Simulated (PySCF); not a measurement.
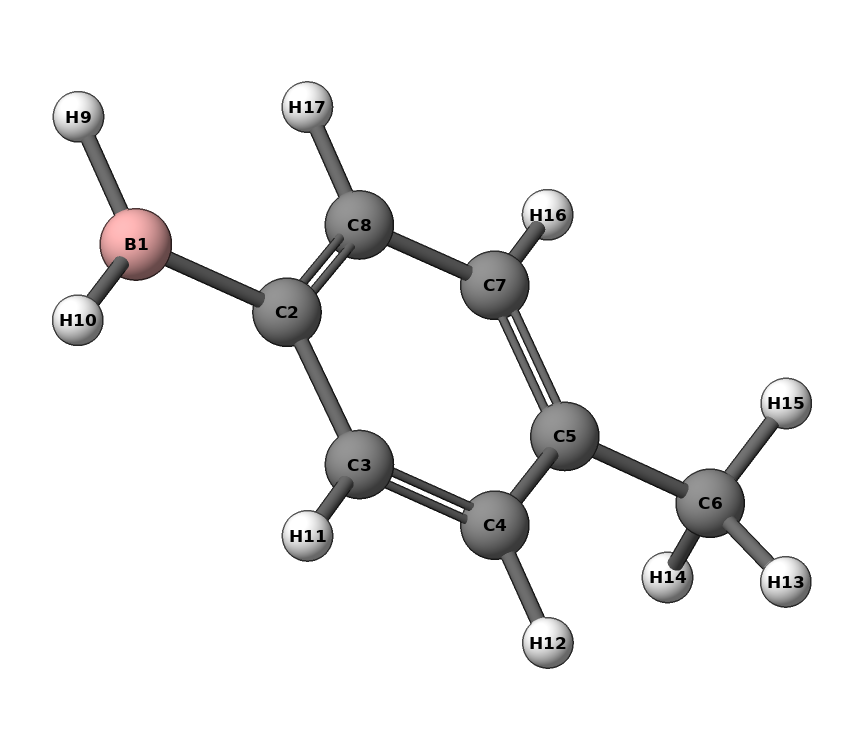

The questions are on Mulliken charges. The computed structure is the end point of a GFN2-xTB optimisation. No frequency run is at hand to confirm it as a minimum. Properties computed with PBE0/pcSseg-1, gas phase (PySCF 2.14.0).

List the Mulliken charges.

| atom | value (e) |
| --- | --- |
| B1 | 0.24 |
| C2 | −0.28 |
| C3 | −0.07 |
| C4 | 0.00 |
| C5 | −0.34 |
| C6 | −0.13 |
| C7 | 0.00 |
| C8 | −0.07 |
| H9 | −0.03 |
| H10 | −0.03 |
| H11 | 0.08 |
| H12 | 0.07 |
| H13 | 0.12 |
| H14 | 0.14 |
| H15 | 0.12 |
| H16 | 0.07 |
| H17 | 0.08 |

Mulliken values depend strongly on the basis set and can even reverse the polarity of a bond. The geometry is semi-empirical. Around B such bond lengths and angles can be off by a tenth of an ångström or more and by several degrees, and values that hang on the shape move with them.

Timing: the PBE0/pcSseg-1 NMR shielding run behind this (17 atoms in its input) took 21 s of wall time on one thread of Arm Neoverse V2, with a peak memory of 0.83 GiB. The host was shared with other jobs, which can slow a run.
